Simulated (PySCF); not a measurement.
# Calculation, with input and output: C12H14Si

System: C12H14Si, SMILES C[SiH](C)c1cccc2ccccc12.
Method: PBE0-D3(BJ)/def2-SVP geometry optimisation, gas phase (PySCF 2.14.0).

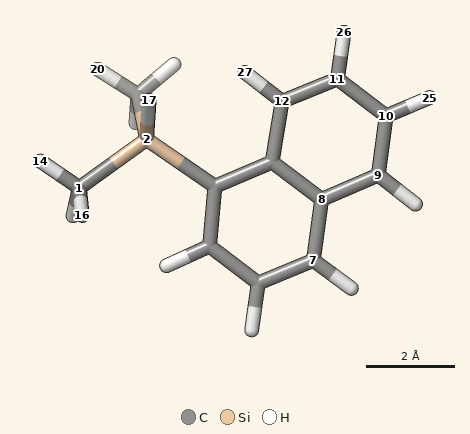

Figure 1. The input geometry (stick view, seen at a tilt; atoms are numbered from 1 in the order of the input).

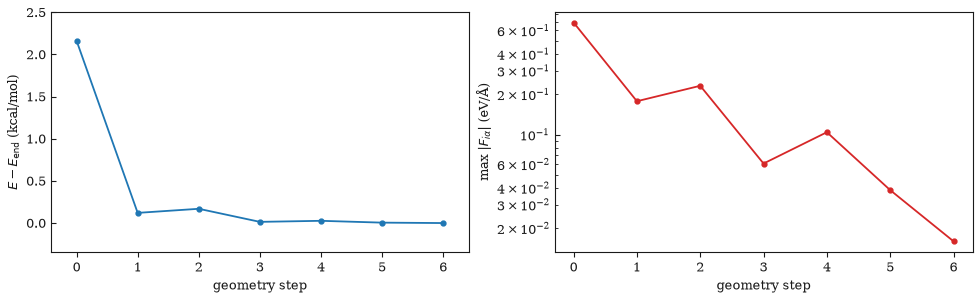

Figure 2. Progress of the relaxation, step by step (steps are counted from 0).

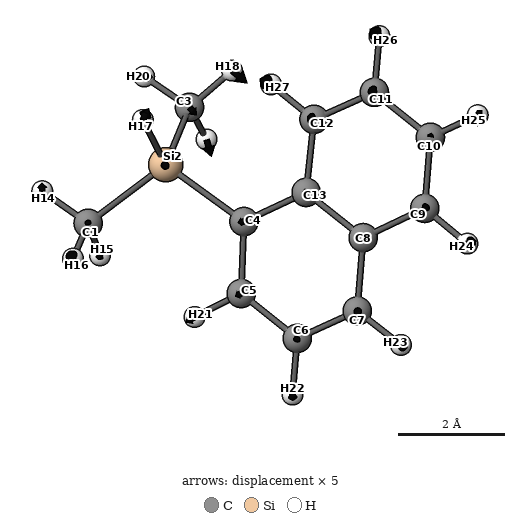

Figure 3. The starting structure with the displacements as black arrows, magnified 5 times (ball-and-stick view, seen at a tilt). The two geometries are laid on each other by the best rigid fit. Over 6 geometry steps the energy falls by 2.16 kcal/mol. The largest force component goes from 0.69 to 0.016 eV/Å. H18 moves most after the best rigid fit: 0.078 Å. By element the largest moves are H 0.078 Å, C 0.042 Å, Si 0.028 Å. Distances before and after: Si2–H17 1.477 → 1.500 Å, Si2–C3 1.906 → 1.883 Å, C1–Si2 1.902 → 1.880 Å, C1–H14 1.085 → 1.101 Å. (Atoms are counted from 1 in the order of the input.)

The input and output of the run follow.

**Input file**
```
{"job": {"xc": "PBE0", "basis": "def2-SVP", "d3": "d3bj", "grid": 2, "kind": "geom"}, "charge": 0, "multiplicity": 1}
C      3.638550     0.582070     0.946280
Si     2.194840    -0.573380     0.502700
C      2.676750    -1.548800    -1.062210
C      0.621710     0.443430     0.196640
C      0.703190     1.815710     0.138850
C     -0.418540     2.623150    -0.090860
C     -1.647410     2.054080    -0.264300
C     -1.795100     0.652900    -0.213420
C     -3.056650     0.046180    -0.389260
C     -3.195010    -1.311600    -0.345960
C     -2.071400    -2.120100    -0.119790
C     -0.838040    -1.558470     0.060320
C     -0.652720    -0.161020     0.017680
H      4.528940     0.004750     1.174740
H      3.888530     1.249440     0.126770
H      3.412840     1.191490     1.815810
H      1.993090    -1.495820     1.637890
H      1.912650    -2.265280    -1.346370
H      2.829280    -0.885060    -1.909120
H      3.601240    -2.096850    -0.905140
H      1.658880     2.299510     0.274280
H     -0.301610     3.697170    -0.128360
H     -2.521490     2.664390    -0.443720
H     -3.914430     0.682010    -0.559340
H     -4.163850    -1.769700    -0.482690
H     -2.190240    -3.193630    -0.087770
H      0.018090    -2.188450     0.243540
```

The first line tells a small driver script what to run in PySCF; the rest is the geometry in Å.

**Log**
```
step   0  E = -754.16279561  max force = 0.013382
step   1  E = -754.16604898  max force = 0.003457
step   2  E = -754.16597169  max force = 0.004509
step   3  E = -754.16621885  max force = 0.001184
step   4  E = -754.16619894  max force = 0.002029
step   5  E = -754.16623346  max force = 0.000750
step   6  E = -754.16624138  max force = 0.000311
optimisation converged
```

**Key numbers**

```tsv
quantity	value
outcome	converged
total energy	−754.166241 hartree
dipole moment	0.58 D
point group	C1
hardware	8 threads of Intel Xeon (Sapphire Rapids), 32 GiB of memory available, shared host
wall time	3.7 min (CPU time 14 min)
peak memory	2 GiB
```
